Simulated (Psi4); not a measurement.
# SnH3Cl (SMILES [Cl][SnH3]) at SVWN5/def2-SVP (core potential)

What is the vertical singlet–triplet gap of SnH3Cl at SVWN5/def2-SVP (core potential)? Input form: a Python script.

The calculation is run with Psi4 1.11.

12 further runs of the same task are left out: 12 that didn't finish.

### Step 1. The structure to begin with

SnH3Cl has 5 atoms, charge 0, and is taken as a singlet. SMILES: `[Cl][SnH3]`. Geometry: relaxed at PBE0-D4/def2-TZVP.

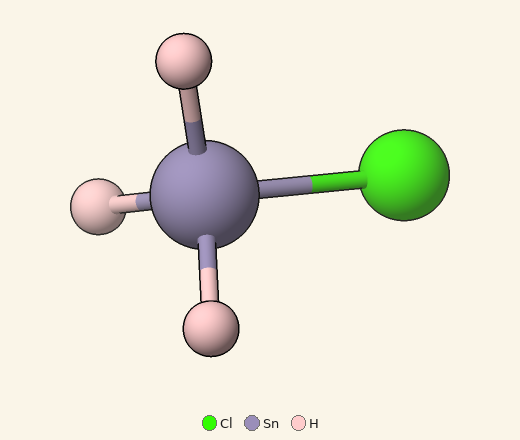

The structure, seen from a chosen angle (chlorine green, tin purple, hydrogen pink).

### Step 2. Energy and gradient at SVWN5/def2-SVP (core potential)

Contents of clh3sn.xyz:

```xyz
5
ClH3Sn
Cl    -1.839400     0.332400     1.029900
Sn     0.168900    -0.044500    -0.097500
H     -0.120500     0.362900    -1.722400
H      0.522700    -1.694200     0.111100
H      1.318200     0.969900     0.637400
```

Contents of job.py:

```python
import psi4

psi4.set_memory('1600 MB')
psi4.set_num_threads(1)
psi4.set_output_file('clh3sn.out', False)

with open('clh3sn.xyz') as f:
    atoms = ''.join(f.readlines()[2:])
m = psi4.geometry('0 1\n' + atoms + 'symmetry c1')

options = {'basis': 'def2-SVP', 'puream': True, 'e_convergence': 1e-09, 'd_convergence': 1e-08, 'scf_type': 'pk', 'dft_radial_points': 99, 'dft_spherical_points': 590}
psi4.set_options(options)

e, wfn = psi4.gradient("scf", dft_functional={"name": "SVWN5", "x_functionals": {"LDA_X": {}}, "c_functionals": {"LDA_C_VWN": {}}}, return_wfn=True)
print('gradient / Eh bohr^-1')
print(e.np.round(6))
print(f'energy = {wfn.energy():.10f} Eh')
```

On the command line:

```console
$ python job.py
```

clh3sn.out:

```text
Psi4 1.11 release

gradient() will perform analytic gradient computation.

   => Loading Basis Set <=

    Name: DEF2-SVP
    Role: ORBITAL
    Keyword: BASIS

    !!!  WARNING: ECP capability is in beta. Please check occupations closely.  !!!

         ---------------------------------------------------------
                                   SCF
                              RKS Reference
                        1 Threads,   1525 MiB Core
         ---------------------------------------------------------

  ==> Geometry <==

    Molecular point group: c1
    Full point group: C1

    Geometry (in Angstrom), charge = 0, multiplicity = 1:

       Center              X                  Y                   Z               Mass
    ------------   -----------------  -----------------  -----------------  -----------------
         CL          -1.571269345055     0.294882736327     0.882064378292    34.968852682000
         SN           0.437030654945    -0.082017263673    -0.245335621708   119.902201630000
         H            0.147630654945     0.325382736327    -1.870235621708     1.007825032230
         H            0.790830654945    -1.731717263673    -0.036735621708     1.007825032230
         H            1.586330654945     0.932382736327     0.489564378292     1.007825032230

  Running in c1 symmetry.

  Rotational constants: A =      2.08899  B =      0.10916  C =      0.10916 [cm^-1]
  Rotational constants: A =  62626.32730  B =   3272.48303  C =   3272.47960 [MHz]
  Nuclear repulsion =  114.226496944951634

  Charge       = 0
  Multiplicity = 1
  Electrons    = 42
  Nalpha       = 21
  Nbeta        = 21

  ==> Algorithm <==

  SCF Algorithm Type is PK.
  DIIS enabled.
  MOM disabled.
  Fractional occupation disabled.
  Guess Type is SAD.
  Energy threshold   = 1.00e-09
  Density threshold  = 1.00e-08
  Integral threshold = 1.00e-12

  ==> Primary Basis <==

  Basis Set: DEF2-SVP
    Blend: DEF2-SVP
    Number of shells: 27
    Number of basis functions: 59
    Number of Cartesian functions: 62
    Spherical Harmonics?: true
    Max angular momentum: 2

  Core potential: DEF2-SVP
    Number of shells: 4
    Number of ECP primitives: 18
    Number of ECP core electrons: 28
    Max angular momentum: 3

  ==> DFT Potential <==

   => LibXC <=

    Version 7.1.2

   => Composite Functional: SVWN5 <=

    Slater exchange
    Vosko, Wilk & Nusair (VWN5)

    Deriv               =              1
    GGA                 =          FALSE
    Meta                =          FALSE

    Exchange Hybrid     =          FALSE
    MP2 Hybrid          =          FALSE

   => Exchange Functionals <=

    1.0000         XC_LDA_X

   => Correlation Functionals <=

    1.0000     XC_LDA_C_VWN

   => LibXC Density Thresholds  <==

    XC_LDA_C_VWN:  1.00E-15
    XC_LDA_X:  1.00E-15

   => Molecular Quadrature <=

    Radial Scheme          =       TREUTLER
    Pruning Scheme         =           NONE
    Nuclear Scheme         =       TREUTLER

    Blocking Scheme        =         OCTREE
    BS radius alpha        =              1
    Pruning alpha          =              1
    Radial Points          =             99
    Spherical Points       =            590
    Total Points           =         276604
    Total Blocks           =           2074
    Max Points             =            256
    Max Functions          =             59
    Weights Tolerance      =       1.00E-15

  ==> Integral Setup <==

  Using in-core PK algorithm.
   Calculation information:
      Number of atoms:                   5
      Number of AO shells:              27
      Number of primitives:             56
      Number of atomic orbitals:        62
      Number of basis functions:        59

      Integral cutoff                 1.00e-12
      Number of threads:                 1

  Performing in-core PK
  Using 3134670 doubles for integral storage.
  We computed 68839 shell quartets total.
  Whereas there are 71631 unique shell quartets.

  ==> DiskJK: Disk-Based J/K Matrices <==

    J tasked:                  Yes
    K tasked:                   No
    wK tasked:                  No
    Memory [MiB]:             1043
    Schwarz Cutoff:          1E-12

  Cached 100.0% of DFT collocation blocks in 0.099 [GiB].

  Minimum eigenvalue in the overlap matrix is 2.0649822935E-02.
  Reciprocal condition number of the overlap matrix is 5.3386070565E-03.
    Using symmetric orthogonalization.

  ==> Pre-Iterations <==

  SCF Guess: Superposition of Atomic Densities via on-the-fly atomic UHF (no occupation information).

   -------------------------
    Irrep   Nso     Nmo
   -------------------------
     A         59      59
   -------------------------
    Total      59      59
   -------------------------

  ==> Iterations <==

                        Total Energy        Delta E     RMS |[F,P]|

   @RKS iter SAD:  -673.08583322555478   -6.73086e+02   0.00000e+00
   @RKS iter   1:  -674.22432831957497   -1.13850e+00   6.16270e-03 ADIIS/DIIS
   @RKS iter   2:  -674.23520324324920   -1.08749e-02   6.46837e-03 ADIIS/DIIS
   @RKS iter   3:  -674.30854492364449   -7.33417e-02   8.46248e-04 ADIIS/DIIS
   @RKS iter   4:  -674.30965403103482   -1.10911e-03   3.34127e-04 ADIIS/DIIS
   @RKS iter   5:  -674.30989988209535   -2.45851e-04   7.13644e-05 DIIS
   @RKS iter   6:  -674.30991478145177   -1.48994e-05   7.39050e-06 DIIS
   @RKS iter   7:  -674.30991494013051   -1.58679e-07   1.11252e-06 DIIS
   @RKS iter   8:  -674.30991494356658   -3.43607e-09   3.13245e-07 DIIS
   @RKS iter   9:  -674.30991494381647   -2.49884e-10   5.56262e-08 DIIS
   @RKS iter  10:  -674.30991494382477   -8.29914e-12   1.38552e-08 DIIS
   @RKS iter  11:  -674.30991494382613   -1.36424e-12   2.74473e-09 DIIS
  Energy and wave function converged.

  ==> Post-Iterations <==

   Electrons on quadrature grid:
      Ntotal   =   42.0000003222 ; deviation = 3.222e-07

    Orbital Energies [Eh]
    ---------------------

    Doubly Occupied:

       1A   -100.250179     2A     -9.112812     3A     -6.977722
       4A     -6.969189     5A     -6.969189     6A     -4.902744
       7A     -3.289281     8A     -3.284475     9A     -3.284475
      10A     -0.965913    11A     -0.960750    12A     -0.960749
      13A     -0.956408    14A     -0.956408    15A     -0.715254
      16A     -0.490617    17A     -0.322522    18A     -0.320244
      19A     -0.320238    20A     -0.259505    21A     -0.259504

    Virtual:

      22A     -0.061619    23A     -0.026915    24A      0.011165
      25A      0.011174    26A      0.133822    27A      0.165444
      28A      0.165446    29A      0.175609    30A      0.260521
      31A      0.260522    32A      0.395950    33A      0.395952
      34A      0.410951    35A      0.513019    36A      0.632640
      37A      0.661156    38A      0.661168    39A      0.747920
      40A      0.747921    41A      0.766823    42A      0.766828
      43A      0.817958    44A      0.896019    45A      0.896020
      46A      1.173561    47A      1.289962    48A      1.418283
      49A      1.418293    50A      1.466415    51A      1.569107
      52A      1.569114    53A      1.681088    54A      1.850453
      55A      1.850457    56A     14.633665    57A     14.633675
      58A     14.772794    59A     51.501162

    Final Occupation by Irrep:
              A
    DOCC [    21 ]
    NA   [    21 ]
    NB   [    21 ]

  @RKS Final Energy:  -674.30991494382613

   => Energetics <=

    Nuclear Repulsion Energy =            114.2264969449516343
    One-Electron Energy =               -1241.0321126635396922
    Two-Electron Energy =                 497.9887683070282378
    DFT Exchange-Correlation Energy =     -45.4930675322663376
    Empirical Dispersion Energy =           0.0000000000000000
    VV10 Nonlocal Energy =                  0.0000000000000000
    Total Energy =                       -674.3099149438261293

Computation Completed

Properties will be evaluated at   0.000000,   0.000000,   0.000000 [a0]

Properties computed using the SCF density matrix

 Multipole Moments:

 ------------------------------------------------------------------------------------
     Multipole            Electronic (a.u.)      Nuclear  (a.u.)        Total (a.u.)
 ------------------------------------------------------------------------------------

 L = 1.  Multiply by 2.5417464519 to convert [e a0] to [Debye]
 Dipole X            :         28.3110815          -27.5373017            0.7737799
 Dipole Y            :         -5.3129473            5.1677867           -0.1451606
 Dipole Z            :        -15.8928880           15.4585340           -0.4343540
 Magnitude           :                                                    0.8991498

 ------------------------------------------------------------------------------------

	total time  =          3 seconds =       0.05 minutes

         ------------------------------------------------------------
                                   SCF GRAD
         ------------------------------------------------------------

  ==> Geometry <==

    Molecular point group: c1
    Full point group: C1

    Geometry (in Angstrom), charge = 0, multiplicity = 1:

       Center              X                  Y                   Z               Mass
    ------------   -----------------  -----------------  -----------------  -----------------
         CL          -1.571269345055     0.294882736327     0.882064378292    34.968852682000
         SN           0.437030654945    -0.082017263673    -0.245335621708   119.902201630000
         H            0.147630654945     0.325382736327    -1.870235621708     1.007825032230
         H            0.790830654945    -1.731717263673    -0.036735621708     1.007825032230
         H            1.586330654945     0.932382736327     0.489564378292     1.007825032230

  Nuclear repulsion =  114.226496944951634

  ==> Basis Set <==

  Basis Set: DEF2-SVP
    Blend: DEF2-SVP
    Number of shells: 27
    Number of basis functions: 59
    Number of Cartesian functions: 62
    Spherical Harmonics?: true
    Max angular momentum: 2

  Core potential: DEF2-SVP
    Number of shells: 4
    Number of ECP primitives: 18
    Number of ECP core electrons: 28
    Max angular momentum: 3

  ==> DirectJKGrad: Integral-Direct SCF Gradients <==

    Gradient:                    1
    J tasked:                  Yes
    K tasked:                   No
    wK tasked:                  No
    Integrals threads:           1
    Schwarz Cutoff:          1E-12

  ==> DFT Potential <==

   => LibXC <=

    Version 7.1.2

   => Composite Functional: SVWN5 <=

    Slater exchange
    Vosko, Wilk & Nusair (VWN5)

    Deriv               =              1
    GGA                 =          FALSE
    Meta                =          FALSE

    Exchange Hybrid     =          FALSE
    MP2 Hybrid          =          FALSE

   => Exchange Functionals <=

    1.0000         XC_LDA_X

   => Correlation Functionals <=

    1.0000     XC_LDA_C_VWN

   => LibXC Density Thresholds  <==

    XC_LDA_C_VWN:  1.00E-15
    XC_LDA_X:  1.00E-15

   => Molecular Quadrature <=

    Radial Scheme          =       TREUTLER
    Pruning Scheme         =           NONE
    Nuclear Scheme         =       TREUTLER

    Blocking Scheme        =         OCTREE
    BS radius alpha        =              1
    Pruning alpha          =              1
    Radial Points          =             99
    Spherical Points       =            590
    Total Points           =         276604
    Total Blocks           =           2074
    Max Points             =            256
    Max Functions          =             59
    Weights Tolerance      =       1.00E-15

  -Total Gradient:
     Atom            X                  Y                   Z
    ------   -----------------  -----------------  -----------------
       1        0.003167953890    -0.000595461696    -0.001779057548
       2       -0.000101290548     0.000036142391     0.000058659701
       3        0.000381290062    -0.000787321648     0.003408058111
       4       -0.000919892039     0.003368060272    -0.000306602361
       5       -0.002536255952    -0.002020328220    -0.001376516014

	total time  =          1 seconds =       0.02 minutes
```

On the terminal:

```text
gradient / Eh bohr^-1
[[ 3.168e-03 -5.950e-04 -1.779e-03]
 [-1.010e-04  3.600e-05  5.900e-05]
 [ 3.810e-04 -7.870e-04  3.408e-03]
 [-9.200e-04  3.368e-03 -3.070e-04]
 [-2.536e-03 -2.020e-03 -1.377e-03]]
energy = -674.3099149438 Eh
```

Run time: 4.2 s. Hardware: 1 thread of AMD EPYC 9R45 (Zen 5), shared host; peak memory 0.34 GiB.

[end of part 1 of 2]
